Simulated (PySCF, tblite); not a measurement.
# C₇H₁₀B₂: geometry, infrared bands and NMR shifts

Aim: predict the infrared bands and NMR shifts of C₇H₁₀B₂ (`BC(B)c1ccccc1`).

Computed with tblite 0.8.0 and PySCF 2.14.0, with density-fitted response routines of our own, on a single molecule in the gas phase. Atoms count from 0, in the outputs and in this text.

### 1 The starting structure

19 atoms, charge 0, multiplicity 1; geometry from: force field or distance geometry start.

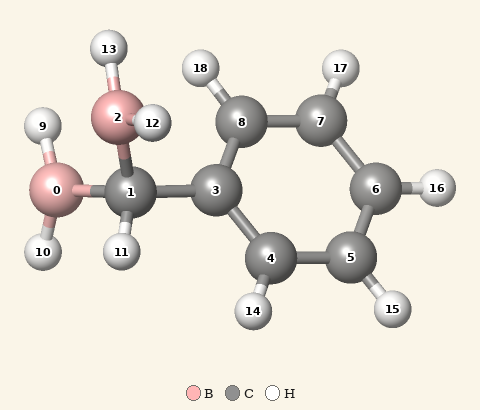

The starting geometry (boron pink, carbon grey, hydrogen white), atoms numbered.

### 2 Geometry optimisation with GFN2-xTB

Job settings and geometry (Å):

```
{"job": {"kind": "relax", "xc": "GFN2-xTB", "basis": "xTB"}, "charge": 0, "multiplicity": 1}
B      1.925800    -1.214000     1.307000
C      1.556700    -0.513200    -0.095300
B      2.493100     0.759800    -0.320700
C      0.090800    -0.153300    -0.172700
C     -0.721300    -0.747500    -1.146400
C     -2.083600    -0.425600    -1.239900
C     -2.641500     0.484500    -0.340100
C     -1.842500     1.074400     0.655200
C     -0.485100     0.749900     0.740800
H      1.970800    -0.545700     2.287100
H      1.597900    -2.340100     1.464700
H      1.818600    -1.252500    -0.878400
H      2.601000     1.165700    -1.418500
H      2.585700     1.568000     0.533400
H     -0.306600    -1.442200    -1.860100
H     -2.697800    -0.878800    -1.989600
H     -3.692800     0.731200    -0.400100
H     -2.288000     1.766400     1.348500
H      0.109000     1.222200     1.517600
```

Started as:

```bash
OMP_NUM_THREADS=1 python probes_run.py task.json out
```

The driver reads the jobs from task.json and runs them one after another.

Output:

```text
step      E/eV     max force
  0    -611.98968    1.852
  1    -612.15299    1.449
  2    -612.30812    0.778
  3    -612.37593    0.871
  4    -612.39979    0.640
  5    -612.40990    0.267
  6    -612.41418    0.192
  7    -612.41692    0.117
  8    -612.41897    0.101
  9    -612.42060    0.112
 10    -612.42198    0.102
 11    -612.42312    0.074
 12    -612.42403    0.078
 13    -612.42498    0.081
 14    -612.42624    0.099
 15    -612.42789    0.097
 16    -612.42965    0.101
 17    -612.43141    0.121
 18    -612.43340    0.133
 19    -612.43599    0.150
 20    -612.43931    0.158
 21    -612.44262    0.124
 22    -612.44500    0.089
 23    -612.44647    0.080
 24    -612.44749    0.073
 25    -612.44830    0.064
 26    -612.44916    0.091
 27    -612.45041    0.125
 28    -612.45223    0.127
 29    -612.45435    0.116
 30    -612.45614    0.125
 31    -612.45747    0.105
 32    -612.45907    0.144
 33    -612.46143    0.142
 34    -612.46570    0.148
 35    -612.46984    0.152
 36    -612.47528    0.152
 37    -612.48006    0.173
 38    -612.45674    0.709
 39    -612.48678    0.147
 40    -612.49096    0.147
 41    -612.50750    0.381
 42    -612.52096    0.316
 43    -612.54640    0.407
 44    -612.56088    0.393
 45    -612.57917    0.257
 46    -612.57642    0.457
 47    -612.58797    0.338
 48    -612.59638    0.141
 49    -612.60046    0.125
 50    -612.61025    0.166
 51    -612.61256    0.168
 52    -612.61726    0.175
 53    -612.62248    0.156
 54    -612.63083    0.189
 55    -612.63918    0.204
 56    -612.64408    0.191
 57    -612.64755    0.158
 58    -612.65003    0.121
 59    -612.65379    0.131
 60    -612.65638    0.116
 61    -612.65852    0.078
 62    -612.65968    0.067
 63    -612.66058    0.066
 64    -612.66150    0.069
 65    -612.66250    0.066
 66    -612.66335    0.066
 67    -612.66404    0.081
 68    -612.66460    0.083
 69    -612.66504    0.061
 70    -612.66532    0.044
 71    -612.66551    0.035
 72    -612.66568    0.036
 73    -612.66590    0.027
 74    -612.66611    0.032
 75    -612.66629    0.042
 76    -612.66651    0.042
 77    -612.66683    0.041
 78    -612.66721    0.035
 79    -612.66753    0.030
 80    -612.66769    0.024
 81    -612.66778    0.018
 82    -612.66786    0.017
 83    -612.66795    0.017
 84    -612.66802    0.018
 85    -612.66806    0.013
 86    -612.66809    0.011
 87    -612.66810    0.009
```

Relaxation path: (not every step is listed)

```csv
step,energy from step 0 (eV),largest force (eV/Å)
0,0.0000,1.8522
1,-0.1633,1.4488
2,-0.3184,0.7781
3,-0.3863,0.8714
4,-0.4101,0.6399
5,-0.4202,0.2669
6,-0.4245,0.1920
7,-0.4272,0.1172
8,-0.4293,0.1011
15,-0.4382,0.0972
22,-0.4553,0.0891
29,-0.4647,0.1158
36,-0.4856,0.1525
43,-0.5567,0.4073
50,-0.6206,0.1661
57,-0.6579,0.1576
64,-0.6718,0.0691
71,-0.6758,0.0347
78,-0.6775,0.0351
82,-0.6782,0.0166
83,-0.6783,0.0173
84,-0.6783,0.0180
85,-0.6784,0.0134
86,-0.6784,0.0108
87,-0.6784,0.0088
```

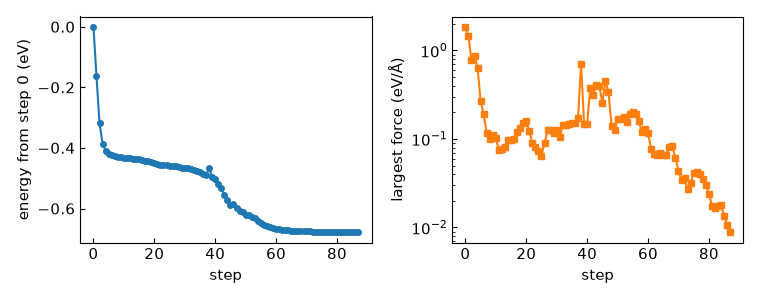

Energy and force, step by step.

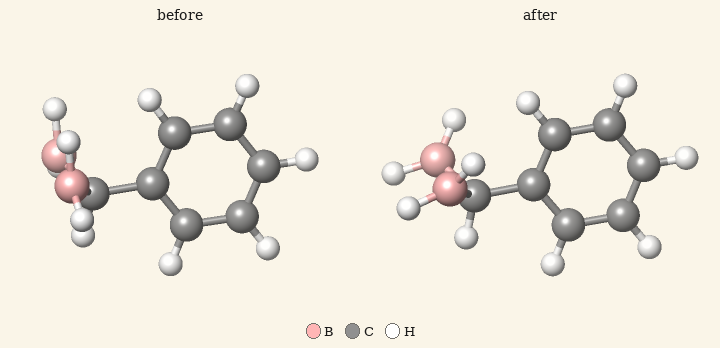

The geometry before (left) and after (right).

Distances of close pairs at the start and the end, largest changes first:

```
  bond  before (Å)  after (Å)  change (Å)
 B0–C1       1.611      1.572      -0.038
 C1–B2       1.596      1.572      -0.024
 C6–C7       1.406      1.385      -0.021
 C4–C5       1.403      1.384      -0.019
 B0–H9       1.187      1.169      -0.018
 C3–C8       1.408      1.391      -0.017
 C7–C8       1.398      1.382      -0.016
B0–H10       1.183      1.169      -0.014
```

The final coordinates are the input of the step that follows.

### 3 Vibrational analysis with GFN2-xTB

Job settings and geometry (Å):

```
{"job": {"kind": "ir", "xc": "GFN2-xTB", "basis": "xTB"}, "charge": 0, "multiplicity": 1}
B      1.917579    -1.183978     1.229962
C      1.449733    -0.506419    -0.109636
B      2.453953     0.685829    -0.314915
C     -0.001401    -0.132602    -0.161861
C     -0.830806    -0.690237    -1.127614
C     -2.173346    -0.357946    -1.188644
C     -2.708123     0.543653    -0.285899
C     -1.890941     1.107184     0.680316
C     -0.552007     0.769999     0.741632
H      1.269805    -1.094344     2.198595
H      2.920739    -1.783876     1.252857
H      1.675564    -1.227256    -0.904513
H      3.564357     0.461496    -0.603269
H      2.097407     1.790951    -0.184301
H     -0.423505    -1.394662    -1.841625
H     -2.803577    -0.805536    -1.943944
H     -3.754722     0.806035    -0.333386
H     -2.301283     1.812368     1.389025
H      0.080770     1.208592     1.499759
```

Output:

```text
mode    cm-1     km/mol
  1      66.2      0.02
  2     127.7      0.26
  3     183.2      0.92
  4     191.4      0.60
  5     220.4      2.45
  6     255.8      0.93
  7     290.3      0.00
  8     374.8      0.02
  9     438.0      0.91
 10     505.9      2.24
 11     519.4      1.45
 12     591.8      0.22
 13     669.7      2.66
 14     730.2      1.41
 15     749.4      7.48
 16     761.6      2.66
 17     806.5     11.16
 18     822.6    140.69
 19     876.9      0.22
 20     895.5      0.64
 21     898.2     59.34
 22     927.4      0.04
 23     931.3      0.28
 24     946.7     25.23
 25     968.0    237.19
 26     997.5     12.01
 27    1014.0     37.49
 28    1087.5      0.14
 29    1122.9      2.79
 30    1178.7     44.43
 31    1182.9      4.84
 32    1190.0    138.59
 33    1202.3     11.40
 34    1207.6      7.12
 35    1269.2     36.04
 36    1303.9     12.59
 37    1329.0      6.34
 38    1441.3      0.06
 39    1480.4     13.85
 40    1589.8      0.05
 41    1604.4     25.76
 42    2639.6    129.00
 43    2644.9     93.74
 44    2674.7     23.98
 45    2680.0    234.71
 46    2904.8     29.56
 47    3049.9     37.59
 48    3068.1      4.98
 49    3072.6     40.18
 50    3080.1     94.67
 51    3089.5     56.77
```

Which atoms move in the most intense modes:

```csv
cm⁻¹,km/mol,atoms
823,140.7,"H9 18 %, H13 18 %, H10 17 %, H12 16 %"
898,59.3,"C1 27 %, H9 17 %, H13 17 %"
968,237.2,"H11 55 %, C1 17 %"
1190,138.6,"H10 20 %, H12 20 %, H9 19 %, H13 19 %"
2640,129.0,"H10 35 %, H9 26 %, H12 21 %, H13 14 %"
2645,93.7,"H12 33 %, H13 28 %, H10 18 %, H9 17 %"
2680,234.7,"H13 32 %, H12 26 %, H9 16 %, H10 15 %"
3080,94.7,"H18 54 %, H17 14 %, H15 12 %, H16 12 %"
```

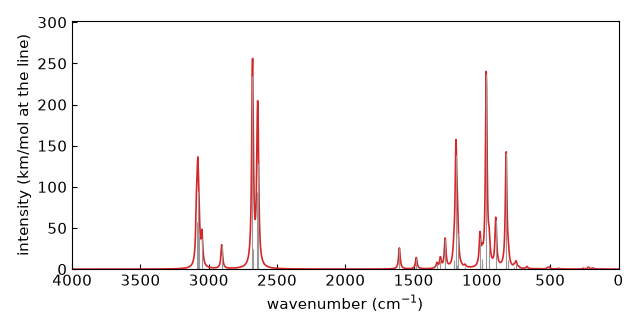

The infrared spectrum from these modes, unscaled. Lines are broadened to a width of 14 cm⁻¹ (Lorentzian).

### 4 NMR shieldings: PBE0/pcSseg-1

Same as in step 3 but for these lines:

```diff
@@ -1,2 +1,2 @@
-{"job": {"kind": "ir", "xc": "GFN2-xTB", "basis": "xTB"}, "charge": 0, "multiplicity": 1}
+{"job": {"kind": "nmr", "xc": "PBE0", "basis": "pcSseg-1"}, "charge": 0, "multiplicity": 1}
 B      1.917579    -1.183978     1.229962
```

With the program's defaults for keys left out, this is: GIAO PBE0/pcSseg-1 NMR shielding, non-relativistic, gas phase.

Output:

```text
coarse grid: 15976 points
cycle   1  E = -321.8707076689  dE =  1.270e+00  |g| = 3.914e-01  |ddm| = 4.120e+00
cycle   2  E = -321.8753263269  dE = -4.619e-03  |g| = 3.899e-01  |ddm| = 1.053e+00
cycle   3  E = -321.9160427118  dE = -4.072e-02  |g| = 3.131e-02  |ddm| = 4.870e-01
cycle   4  E = -321.9161824926  dE = -1.398e-04  |g| = 2.180e-02  |ddm| = 6.275e-02
cycle   5  E = -321.9162932577  dE = -1.108e-04  |g| = 7.599e-03  |ddm| = 2.779e-02
cycle   6  E = -321.9163084296  dE = -1.517e-05  |g| = 1.893e-03  |ddm| = 9.020e-03
cycle   7  E = -321.9163093827  dE = -9.531e-07  |g| = 4.519e-04  |ddm| = 2.381e-03
final grid: 154592 points
cycle   8  E = -321.9675892490  dE = -5.123e-05  |g| = 7.960e-03  |ddm| = 4.911e-02
cycle   9  E = -321.9675871759  dE =  2.073e-06  |g| = 8.566e-03  |ddm| = 2.044e-02
cycle  10  E = -321.9676070171  dE = -1.984e-05  |g| = 1.420e-03  |ddm| = 1.106e-02
cycle  11  E = -321.9676075291  dE = -5.119e-07  |g| = 3.951e-04  |ddm| = 1.763e-03
cycle  12  E = -321.9676075710  dE = -4.195e-08  |g| = 6.955e-05  |ddm| = 4.283e-04
cycle  13  E = -321.9676075722  dE = -1.214e-09  |g| = 2.833e-05  |ddm| = 9.665e-05
cycle  14  E = -321.9676075724  dE = -1.919e-10  |g| = 6.677e-06  |ddm| = 3.215e-05
converged SCF energy = -321.9676075724

GIAO shielding tensors (ppm)
atom      isotropic    diamagn.    paramagn.     s11        s22        s33       span
  0 B       10.793     191.993    -181.200    -56.589    -31.025    119.994    176.582
  1 C       92.256     253.192    -160.935     14.417     90.461    171.891    157.474
  2 B       10.770     192.010    -181.240    -56.596    -30.993    119.899    176.495
  3 C       32.222     262.144    -229.922    -63.587     -5.224    165.477    229.065
  4 C       56.794     250.954    -194.159    -46.048     54.451    161.980    208.029
  5 C       53.606     253.659    -200.053    -56.649     41.031    176.437    233.086
  6 C       56.914     254.462    -197.548    -52.626     43.994    179.373    231.999
  7 C       51.618     253.455    -201.837    -60.225     38.153    176.925    237.150
  8 C       55.555     252.394    -196.839    -48.340     44.454    170.551    218.891
  9 H       23.909      29.686      -5.777     15.255     26.855     29.616     14.361
 10 H       23.378      29.407      -6.029     16.619     25.954     27.560     10.941
 11 H       26.385      31.560      -5.175     21.021     27.205     30.928      9.907
 12 H       23.376      29.414      -6.038     16.615     25.953     27.561     10.946
 13 H       23.913      29.686      -5.773     15.261     26.855     29.623     14.362
 14 H       24.691      33.245      -8.554     20.923     24.313     28.838      7.915
 15 H       24.204      30.030      -5.826     20.886     24.736     26.989      6.103
 16 H       24.241      29.573      -5.332     21.140     24.807     26.777      5.638
 17 H       23.898      30.513      -6.615     20.872     24.106     26.718      5.846
 18 H       23.574      33.999     -10.425     21.315     22.561     26.844      5.529
```

It took 1.8 min on 1 thread of Intel Xeon at 2.50GHz, shared host; peak memory 0.92 GiB.

The references, computed at this level on geometries of the same kind, shield at (ppm): 1H TMS 31.72, 13C TMS 186.9, 11B BF3·OEt2 100.1. Their shielding less the atom's gives the shift. The references are single molecules in the gas phase. Atoms listed in one row are averaged.

```
            atoms                                               environment  σ (ppm)  δ (ppm)  δ scaled to CDCl3
               C3                               substituted aromatic carbon     32.2    154.7              149.1
           C5, C7                                               aromatic CH     52.6    134.3              129.2
           C4, C8                                               aromatic CH     56.2    130.8              125.7
               C6                                               aromatic CH     56.9    130.0              125.0
               C1                 sp3 CH bonded to 2 B, on an aromatic ring     92.3     94.7               90.5
H9, H10, H12, H13                           hydrogen on a boron bonded to C    23.64     8.07                  –
         H15, H17                                hydrogen on an aromatic CH    24.05     7.67               7.33
         H14, H18                                hydrogen on an aromatic CH    24.13     7.58               7.26
              H16                                hydrogen on an aromatic CH    24.24     7.48               7.15
              H11  hydrogen on an sp3 CH bonded to 2 B, on an aromatic ring    26.38     5.33               5.13
           B0, B2                                    boron bonded to C, 2 H     10.8     89.3                  –
```

The scaled column applies a straight-line fit of computed shieldings to shifts measured in CDCl3 (root-mean-square error 0.16 ppm for H, 1.9 ppm for C).

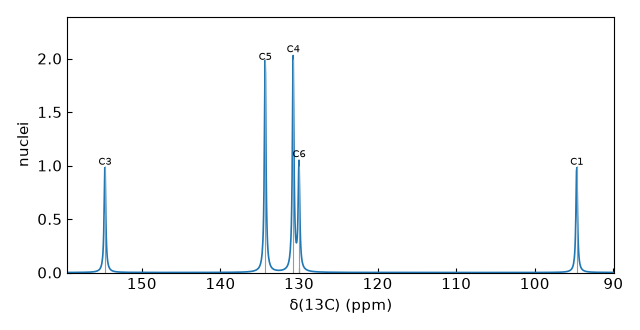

13C lines at the computed shifts, without couplings. Lines are broadened to a width of 0.24 ppm (Lorentzian).

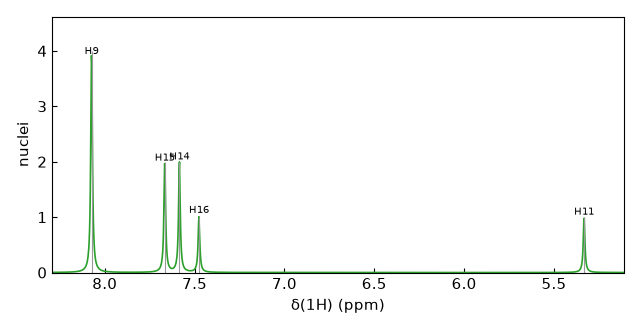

1H lines at the computed shifts, without couplings. Lines are broadened to a width of 0.01 ppm (Lorentzian).

Charges from the same density, by scheme (e):

| atoms | Mulliken | IAO | Hirshfeld | ESP fit |
| --- | --- | --- | --- | --- |
| B0, B2 | 0.18 | 0.08 | 0.16 | 0.37 |
| C1 | -0.54 | -0.38 | -0.15 | -0.21 |
| C3 | -0.16 | 0.03 | 0.01 | 0.26 |
| C4, C8 | -0.04 | -0.17 | -0.06 | -0.31 |
| C5, C7 | -0.07 | -0.15 | -0.05 | -0.10 |
| C6 | -0.08 | -0.16 | -0.06 | -0.20 |

Hirshfeld charges:

B0 0.16; C1 -0.15; B2 0.16; C3 0.01; C4 -0.06; C5 -0.05; C6 -0.06; C7 -0.05; C8 -0.05; H9 -0.05; H10 -0.05; H11 0.06; H12 -0.05; H13 -0.05; H14 0.04; H15 0.05; H16 0.05; H17 0.05; H18 0.05

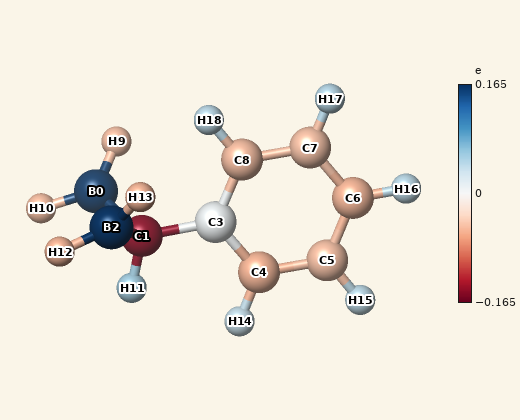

Hirshfeld charges, as colours on the atoms.

Mayer bond orders: B0–C1 0.97, C1–B2 0.97, C1–C3 1.00, C3–C4 1.43, C4–C5 1.45, C5–C6 1.44, C6–C7 1.42, C7–C8 1.46, C8–C3 1.40.

Ring of atoms C3, C4, C5, C6, C7, C8: NICS(0) -8.3, NICS(1) -10.9, NICS(1)zz -28.4 ppm (means of both faces).

### 5 Outcome

| quantity | value |
| --- | --- |
| strongest single infrared mode (GFN2-xTB) | 968 cm⁻¹, 237 km/mol |
| zero-point energy (GFN2-xTB) | 91.3 kcal/mol |
| 13C shifts against TMS (PBE0/pcSseg-1, means over atoms taken as alike) | 154.7, 134.3, 130.8, 130.0, 94.7 ppm |
| 1H shifts against TMS (PBE0/pcSseg-1, means over atoms taken as alike) | 8.07, 7.67, 7.58, 7.48, 5.33 ppm |
| 11B shifts against BF3·OEt2 (PBE0/pcSseg-1, means over atoms taken as alike) | 89.3 ppm |

**Reading.** The optimisation took 87 steps and gained 0.678 eV; among the close pairs (by a distance rule), B0–C1 changed most, from 1.611 to 1.572 Å. All 51 modes are real, so the xTB geometry is a minimum. The strongest single mode, at 968 cm⁻¹, moves mainly H11. Unscaled tight-binding wavenumbers are off by several per cent, some by more. Its intensities can rank the bands wrongly. NICS(1)zz of -28 ppm above the planar ring from C3 marks a diatropic (aromatic) ring current.
